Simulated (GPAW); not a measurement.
# Pd chain with two C atoms in line: one junction, three ways to compute it

The conductance of a Pd chain with two C atoms in line at zero bias, for electrons of each energy, on one geometry (PBE, GPAW), by DZP basis; SZP basis; SZ basis. SZ, SZP and DZP are atomic-orbital bases of growing size. The atoms stand where they were built, without relaxation. Both spins are treated alike.

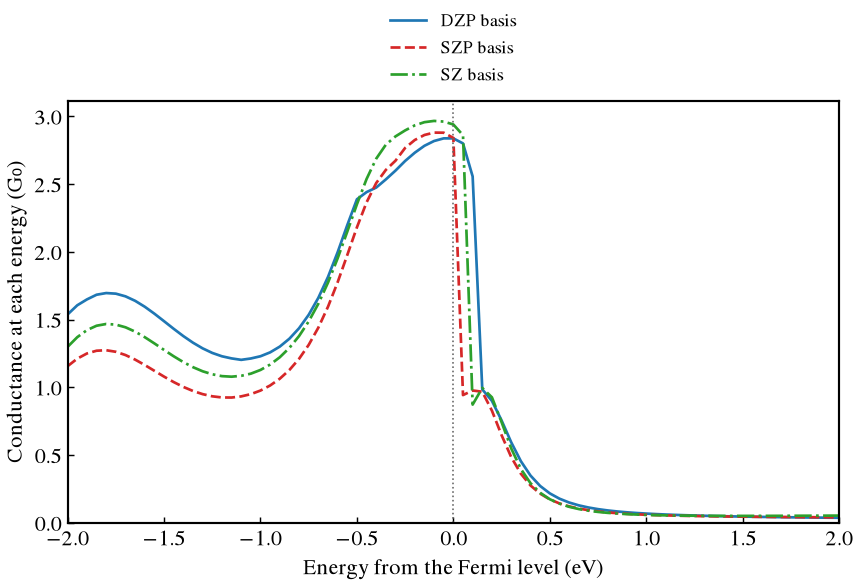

| run | conductance at the Fermi level (G₀ = 2e²/h) |
| --- | --- |
| DZP basis | 2.84 |
| SZP basis | 2.84 |
| SZ basis | 2.94 |

At the Fermi level the conductances lie within 4 % of each other. The largest difference from the first one anywhere in the window is 1.9 G₀.

Wall times in the study that this comes from, which may hold more runs than are used here (GPAW, transmission, PBE, LCAO, Pd7C, 16 atoms, k-mesh 1×1×2, transverse mesh 1×1), all on 2 threads of Arm Neoverse V1, shared host:

| basis | wall time |
| --- | --- |
| dzp | 5.6 min |
| szp(dzp) | 3.3 min |
| sz(dzp) | 2.6 min |
